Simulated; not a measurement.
# InP monolayer: energy less the reference against strain, fitted and tested on a withheld row

System: InP monolayer, 1 In and 1 P in the cell. From the study “InP monolayer under uniaxial strain along the armchair direction, normal to a, with the width clamped”.

Method: DFT PBE, scalar-relativistic, plane waves, PAW; PAW set soft_1. Settings shared by all rows: cutoff 420 eV, 9×9×1 k-mesh. The width is clamped, so the contraction across the strain that a free sheet shows is left out. The starting cell was built on a prototype and not taken from a measurement. Only the zone centre was solved, so an instability at another wavevector cannot show here.

Energies are extrapolated to zero smearing, and E0 is that at rest; the cell is clamped and the atoms are relaxed.

Computed values, one withheld:

```csv
strain (%),energy less the reference (meV/atom)
-3,10.29
-2,4.56
-1,1.13
0,0.00
1,1.12
2,4.45
3,9.94
4,17.52
5,?
```

**Question.** Fit the rows given and predict the energy less the reference at strain = 5 %.

**Law.** Counted from rest, the energy starts with the square of the strain, and a cubic term holds the first anharmonic part. In symbols, E = c2 x² + c3 x³, x in %, with energy less the reference in meV/atom.

**Fit.** Least squares on 7 rows gives c2 = 1.1234 and c3 = -0.006939.

```csv
strain (%),computed,fit,computed − fit
-3,10.29,10.298,-0.008
-2,4.56,4.549,0.011
-1,1.13,1.130,0.000
1,1.12,1.116,0.004
2,4.45,4.438,0.012
3,9.94,9.923,0.017
4,17.52,17.530,-0.010
```

The cubic term is negative, so stretching costs less than compression of the same size.

**Prediction.** At strain = 5 % the law predicts 27.218 meV/atom. The computed value is 27.10 meV/atom, 0.118 below the prediction. The row lies beyond the fitted rows, so this is an extrapolation. The miss is 12 times the rms residual of the fit, 0.010.

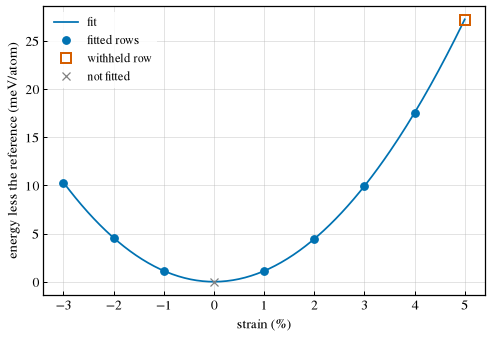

The rows, the fitted law and the withheld row.

Wall times in the study that this comes from, which may hold more runs than are used here (PBE, InP, 2 atoms, k-mesh 9×9×1, cutoff 420 eV), all on 4 threads of Arm Neoverse V2, shared host:

| run | runs | wall time |
| --- | --- | --- |
| cell relaxation | 2 | 8.9 to 9 s each |
| DFPT phonons | 9 | 16 to 24 s each |
| relaxation of atoms | 8 | 11 to 14 s each |

[Logs are printed without paths, hosts, clocks, repeated set-up lines and the standing remarks that a program may print on its own settings, such as how far it seeks lower states.]

[Hosts, paths, dates, database ids (printed as entryN), source tags and the programs' standing remarks are cut or masked in the printed files.]
